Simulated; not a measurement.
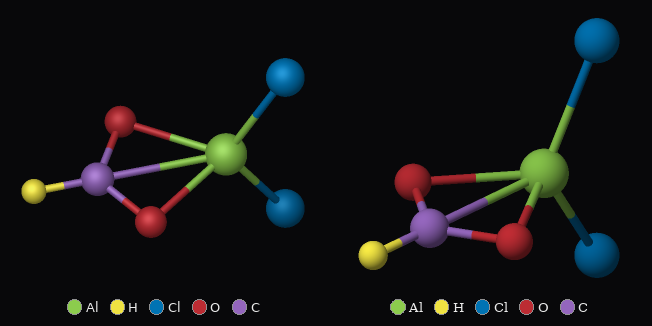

The same structure drawn twice, from different directions.

The computed structure is the end point of a PBE0-D4/def2-TZVP optimisation.

> Give the formula.

CHAlCl2O2, 7 atoms: 1 carbon, 1 hydrogen, 1 aluminium, 2 chlorine and 2 oxygen.

> How many bonds of each kind are drawn?

2 Al–O, 2 Al–Cl, 2 C–O, 1 C–H, 1 C–Al. Sticks follow a distance rule.

The parts below concern this one geometry. Atoms keep their numbers from picture to picture.

**Shape**

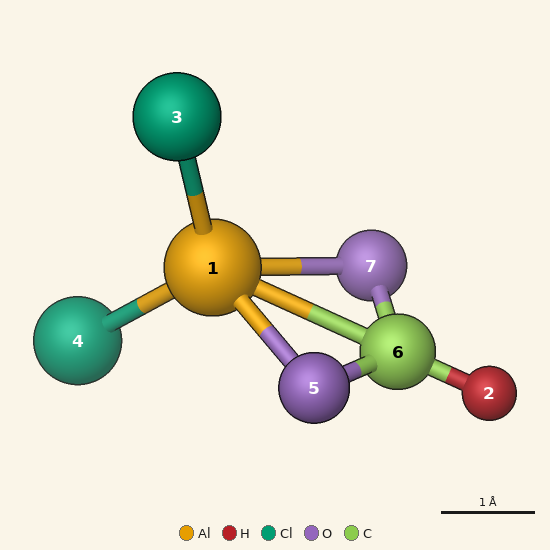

What are the angles Cl3–Al1–Cl4, Cl3–Al1–C6, Cl3–Al1–O5, O5–Al1–O7, O5–Al1–C6, Al1–C6–H2, Al1–C6–O5, H2–C6–O5, O5–C6–O7, Al1–O5–C6?

```
      angle  degrees
Cl3–Al1–Cl4    121.3
 Cl3–Al1–C6    119.3
 Cl3–Al1–O5    113.7
  O5–Al1–O7     69.7
  O5–Al1–C6     34.8
  Al1–C6–H2    180.0
  Al1–C6–O5     58.7
   H2–C6–O5    121.3
   O5–C6–O7    117.5
  Al1–O5–C6     86.4
```

**Electronic properties**

Properties computed with RKS B3LYP-D4/6-31G.

> Give the dispersion correction at this level.

−33.9 kJ/mol.

**Vibrations**

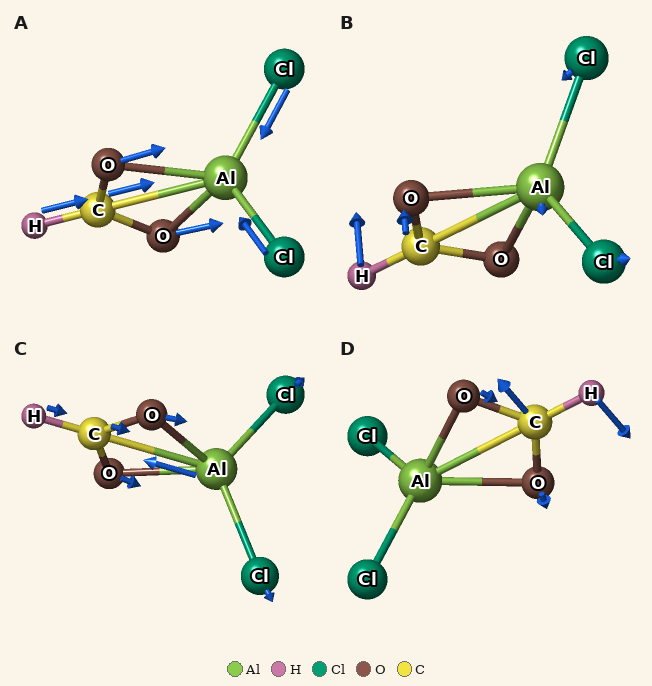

4 normal modes of one molecule or complex, as arrows. Harmonic vibrations computed with RKS PBE0-D4/def2-TZVP at a stationary point of the same level.

> Match the panels to the wavenumbers 126 cm⁻¹, 373 cm⁻¹, 608 cm⁻¹, 1607 cm⁻¹.

A: 373 cm⁻¹
B: 126 cm⁻¹, angle bending
C: 608 cm⁻¹
D: 1607 cm⁻¹

**Dipole moment**

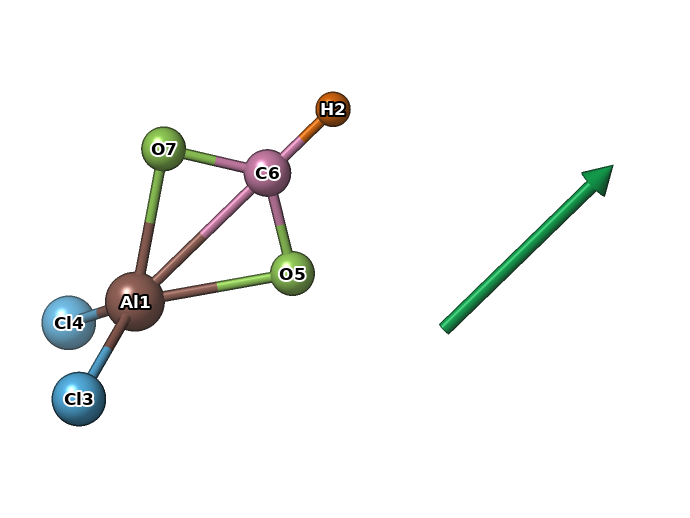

The arrow beside the molecule shows the direction of the dipole moment, from the negative to the positive end (its length means nothing). Level of theory: RKS PBE0-D4/def2-TZVP.

> Estimate the dipole moment.

3.23 D; it points from the side of Cl3, Cl4 to the side of H2 (the outermost atoms at the two ends).

Wall-clock times with 7 atoms in the input: B3LYP-D4/6-31G, 0.8 s; PBE0-D4/def2-TZVP vibrational analysis, 1.8 min; PBE0-D4/def2-TZVP, 1.9 min. They ran on 4 threads of Arm Neoverse V2. Launch command: `dft run in.yaml --threads 4 --pin off --events-out ev --progress --plain --max-ram 9574MiB`. This isn't a like-for-like benchmark. The hosts were shared, and the program was a development build.
